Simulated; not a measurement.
## Electronic structure of F2S2W in real space

```xyz
5

F    -0.6095   -0.3653    1.7666
F     1.6697   -0.9106   -0.3240
S    -1.3811   -0.7255   -1.3394
S     0.3081    2.0058   -0.2104
W     0.0628   -0.0780    0.0658
```

Geometry: PBE0-D4/def2-SVP; core potentials replace the inner electrons of W.

Computed with isolated molecule in a Gaussian basis; Kohn-Sham density functional theory, functional PBE0.

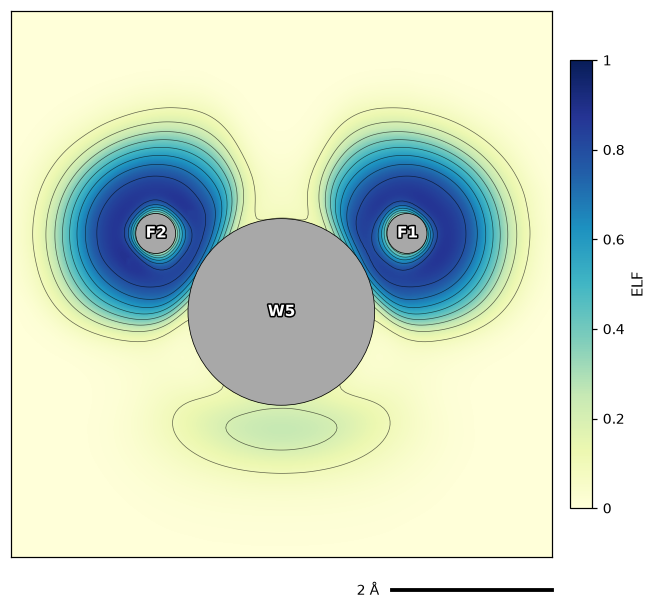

Figure 1. Electron localisation function on the plane of atoms F1, W5 and F2. Grey discs cover the atomic cores.

Read the bonding off the picture.

The plane passes through F and W nuclei. W–F (1.85 Å): the ELF peaks at about 0.80 in the valence shell of F, 0.5 Å from its nucleus, and drops to about 0.25 between the two atoms.

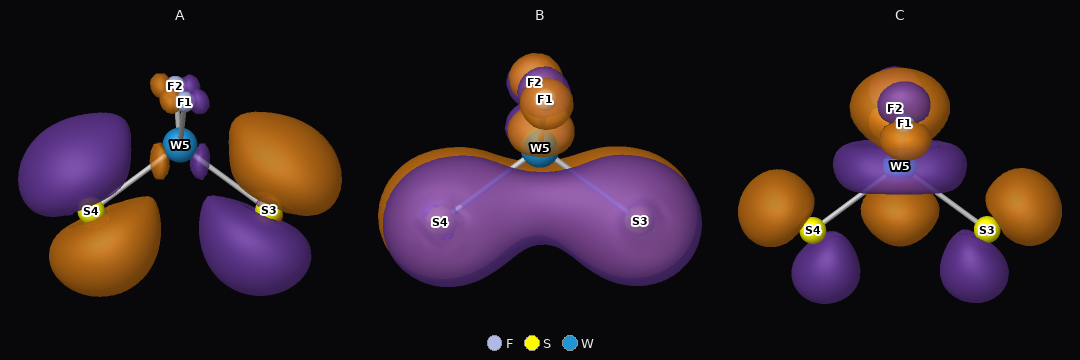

Figure 2. Three frontier orbitals at ±0.1 Å⁻³ᐟ² (orange and purple are the two phases), in no order.

Which picture is the HOMO−1, the HOMO and the LUMO?

B is the HOMO−1 (−8.87 eV). It lies mainly on S3 (about 40 %), S4 (about 40 %) and W5 (about 20 %); largely a combination of lone pairs on S3 and S4. A is the HOMO (−7.82 eV). It lies mainly on S3 (about 45 %), S4 (about 45 %) and W5 (about 10 %); largely a combination of lone pairs on S3 and S4. C is the LUMO (−3.32 eV). It lies mainly on W5 (about 55 %), S3 (about 15 %) and S4 (about 15 %).

What is the HOMO–LUMO gap?

4.50 eV between the orbital energies.

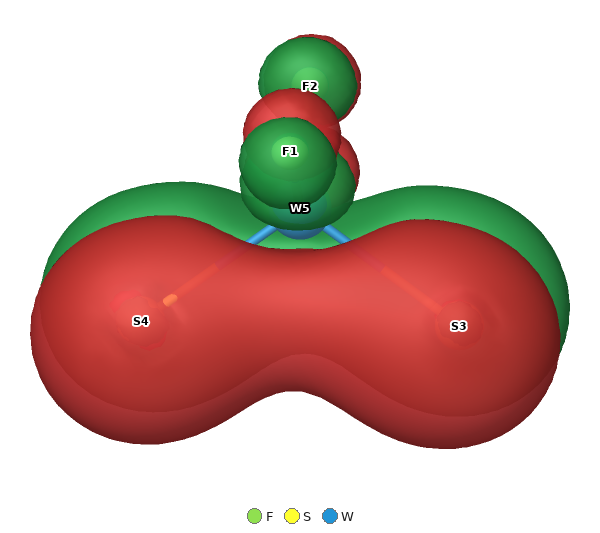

Figure 3. The HOMO−1 at ±0.08 Å⁻³ᐟ² (green and red are the two phases), seen at a tilt.

What is the character of this orbital?

Its weight (Hirshfeld) is mainly on S3 (about 40 %), S4 (about 40 %) and W5 (about 20 %); largely a combination of lone pairs on S3 and S4. Its energy is −8.87 eV.

A run of the calculation behind this (5 atoms in its input) took 11 s (wall time) on 2 threads of Arm Neoverse V1. Command: `dft run input.yaml --threads 2 --pin off --max-ram 5220MiB --events-out events.jsonl --progress --plain --runs-dir runs`. The host was shared, and the program was a development build.
